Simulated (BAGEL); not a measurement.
**HF/3-21G (density fitting with qzvpp-jkfit) run of CH3BFNS (SMILES [H]/N=C(\F)BS)**

What is the vertical singlet–triplet gap of CH3BFNS at HF/3-21G (density fitting with qzvpp-jkfit)? 

Program for the calculation: BAGEL 1.2.2.

3 further runs of the same task are left out: 3 that didn't finish.

### 1 The molecule

The species is CH3BFNS (8 atoms), meant as a singlet with charge 0. As SMILES, `[H]/N=C(\F)BS`. The coordinates come from a PBE0-D4/def2-TZVP relaxation. This is one conformer, not always the lowest.

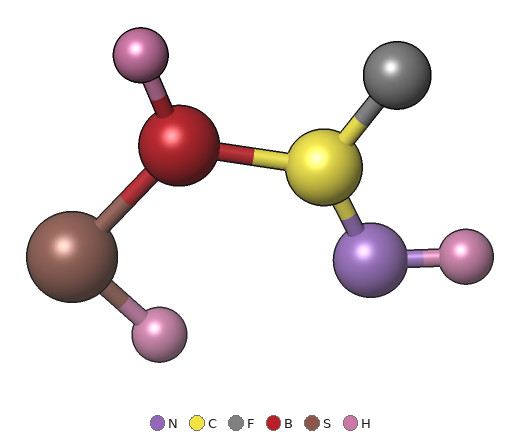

The structure, seen from a chosen angle (nitrogen purple, carbon yellow, fluorine grey, boron red, sulfur brown, hydrogen pink).

### 2 A single-point energy at HF/3-21G (density fitting with qzvpp-jkfit)

Contents of calc.json:

```json
{ "bagel" : [

{
  "title" : "molecule",
  "basis" : "3-21g",
  "df_basis" : "qzvpp-jkfit",
  "angstrom" : "true",
  "geometry" : [
    { "atom" : "N", "xyz" : [      -0.609500,       1.141200,       0.549300 ] },
    { "atom" : "C", "xyz" : [       0.366200,       0.358100,       0.495800 ] },
    { "atom" : "F", "xyz" : [       1.453300,       0.539900,       1.282800 ] },
    { "atom" : "B", "xyz" : [       0.458400,      -0.897500,      -0.457500 ] },
    { "atom" : "S", "xyz" : [      -0.874300,      -1.263500,      -1.539900 ] },
    { "atom" : "H", "xyz" : [      -0.474800,       1.889400,       1.229400 ] },
    { "atom" : "H", "xyz" : [       1.414400,      -1.604000,      -0.459200 ] },
    { "atom" : "H", "xyz" : [      -1.641600,      -0.220700,      -1.156700 ] }
  ]
},

{ "title" : "hf" },

{ "title" : "print", "file" : "orbitals.molden", "orbitals" : "true" }

]}
```

Started as:

```console
$ BAGEL_NUM_THREADS=1 BAGEL calc.json > calc.out
```

The log of the run:

```text
* using 1 threads per process

  ===============================================================
  ===============================================================

  *** Geometry ***

  { "atom" : "N", "xyz" : [     -1.151788,      2.156555,      1.038027 ] },
  { "atom" : "C", "xyz" : [      0.692018,      0.676711,      0.936926 ] },
  { "atom" : "F", "xyz" : [      2.746339,      1.020263,      2.424141 ] },
  { "atom" : "B", "xyz" : [      0.866250,     -1.696029,     -0.864550 ] },
  { "atom" : "S", "xyz" : [     -1.652188,     -2.387669,     -2.909989 ] },
  { "atom" : "H", "xyz" : [     -0.897242,      3.570449,      2.323229 ] },
  { "atom" : "H", "xyz" : [      2.672829,     -3.031121,     -0.867762 ] },
  { "atom" : "H", "xyz" : [     -3.102174,     -0.417063,     -2.185846 ] },

  Number of auxiliary basis functions:      486

  Since a DF basis is specified, we compute 2- and 3-index integrals:
    o Being stored without compression. Storage requirement is 0.012 GB

  Number of basis functions:       55
  Number of electrons      :       46

    * METHOD: MOLECULE                             0.17

  *** RHF ***

  === Nuclear Repulsion ===
   191.0680061809

      * DIIS with orbital gradients will be used.

  === RHF iteration (3-21g) ===
      0       -612.39421710          0.02392870           0.05
      1       -612.49718543          0.01529102           0.04
      2       -612.54302025          0.00197290           0.04
      3       -612.54511182          0.00098058           0.05
      4       -612.54544134          0.00031875           0.05
      5       -612.54554185          0.00011907           0.04
      6       -612.54555313          0.00003400           0.05
      7       -612.54555395          0.00000956           0.04
      8       -612.54555400          0.00000401           0.04
      9       -612.54555400          0.00000188           0.05
     10       -612.54555400          0.00000062           0.04
     11       -612.54555401          0.00000019           0.05
     12       -612.54555401          0.00000007           0.04
     13       -612.54555401          0.00000002           0.04
     14       -612.54555401          0.00000001           0.04
    * SCF iteration converged.

    * Permanent dipole moment:
           (   -0.008324,    -0.469709,    -0.381804) a.u.

    * METHOD: HF                                   0.81

    * METHOD: PRINT                                0.01

  ===============================================================
```

Run time: 1.2 s. Hardware: 1 thread of Arm Neoverse V2, shared host.

### 3 The triplet, same level

Contents of input.json:

```json
{ "bagel" : [

{
  "title" : "molecule",
  "basis" : "3-21g",
  "df_basis" : "qzvpp-jkfit",
  "angstrom" : "true",
  "geometry" : [
    { "atom" : "N", "xyz" : [      -0.609500,       1.141200,       0.549300 ] },
    { "atom" : "C", "xyz" : [       0.366200,       0.358100,       0.495800 ] },
    { "atom" : "F", "xyz" : [       1.453300,       0.539900,       1.282800 ] },
    { "atom" : "B", "xyz" : [       0.458400,      -0.897500,      -0.457500 ] },
    { "atom" : "S", "xyz" : [      -0.874300,      -1.263500,      -1.539900 ] },
    { "atom" : "H", "xyz" : [      -0.474800,       1.889400,       1.229400 ] },
    { "atom" : "H", "xyz" : [       1.414400,      -1.604000,      -0.459200 ] },
    { "atom" : "H", "xyz" : [      -1.641600,      -0.220700,      -1.156700 ] }
  ]
},

{
  "title" : "uhf",
  "nopen" : 2
},

{
  "title" : "print",
  "file" : "orbitals.molden",
  "orbitals" : "true"
}

]}
```

Started as:

```console
$ BAGEL_NUM_THREADS=1 BAGEL input.json > input.out
```

The log of the run:

```text
* using 1 threads per process

  ===============================================================
  ===============================================================

  *** Geometry ***

  { "atom" : "N", "xyz" : [     -1.151788,      2.156555,      1.038027 ] },
  { "atom" : "C", "xyz" : [      0.692018,      0.676711,      0.936926 ] },
  { "atom" : "F", "xyz" : [      2.746339,      1.020263,      2.424141 ] },
  { "atom" : "B", "xyz" : [      0.866250,     -1.696029,     -0.864550 ] },
  { "atom" : "S", "xyz" : [     -1.652188,     -2.387669,     -2.909989 ] },
  { "atom" : "H", "xyz" : [     -0.897242,      3.570449,      2.323229 ] },
  { "atom" : "H", "xyz" : [      2.672829,     -3.031121,     -0.867762 ] },
  { "atom" : "H", "xyz" : [     -3.102174,     -0.417063,     -2.185846 ] },

  Number of auxiliary basis functions:      486

  Since a DF basis is specified, we compute 2- and 3-index integrals:
    o Being stored without compression. Storage requirement is 0.012 GB

  Number of basis functions:       55
  Number of electrons      :       46

    * METHOD: MOLECULE                             0.17

  *** Open-shell HF ***

  === Nuclear Repulsion ===
   191.0680061809

      * DIIS with orbital gradients will be used.

  === UHF iteration (3-21g) ===
      0       -612.20176916          0.04696449           0.09
      1       -612.32548715          0.02929832           0.09
      2       -612.36489748          0.01867001           0.09
      3       -612.38894146          0.00228967           0.09
      4       -612.39306680          0.00142052           0.09
      5       -612.39583575          0.00081148           0.09
      6       -612.39736168          0.00022382           0.09
      7       -612.39752304          0.00012343           0.09
      8       -612.39757212          0.00009998           0.09
      9       -612.39760133          0.00008615           0.09
     10       -612.39764287          0.00005517           0.09
     11       -612.39765236          0.00002161           0.09
     12       -612.39765290          0.00000820           0.09
     13       -612.39765297          0.00000392           0.09
     14       -612.39765300          0.00000198           0.09
     15       -612.39765300          0.00000090           0.09
     16       -612.39765300          0.00000066           0.09
     17       -612.39765301          0.00000050           0.09
     18       -612.39765301          0.00000038           0.09
     19       -612.39765301          0.00000025           0.09
     20       -612.39765301          0.00000008           0.09
     21       -612.39765301          0.00000004           0.09
     22       -612.39765301          0.00000002           0.09
     23       -612.39765301          0.00000001           0.09
    * SCF iteration converged.

    * S^2 (UHF) is 2.1043

    * Permanent dipole moment:
           (    1.293054,     0.170420,     0.902294) a.u.

    * METHOD: UHF                                  2.28

    * METHOD: PRINT                                0.01

  ===============================================================
```

Wall time 2.6 s (1 thread of Arm Neoverse V2, shared host).

### 4 What came out

At HF/3-21G (density fitting with qzvpp-jkfit):

```
                                        quantity          value
                           singlet: total energy  -612.54555 Eh
                          singlet: dipole moment         1.54 D
                            singlet: HOMO energy      -11.17 eV
                            singlet: LUMO energy        1.25 eV
                          singlet: HOMO–LUMO gap       12.43 eV
                           triplet: total energy  -612.39765 Eh
                          triplet: dipole moment         4.03 D
                                   triplet: ⟨S²⟩          2.104
vertical energy of the triplet above the singlet       4.025 eV
```

What this shows: At this shape the triplet lies 4.02 eV (388 kJ/mol) above the singlet. ⟨S²⟩ (triplet) is 2.10 where a pure triplet has 2.00: the reference is spin-contaminated.
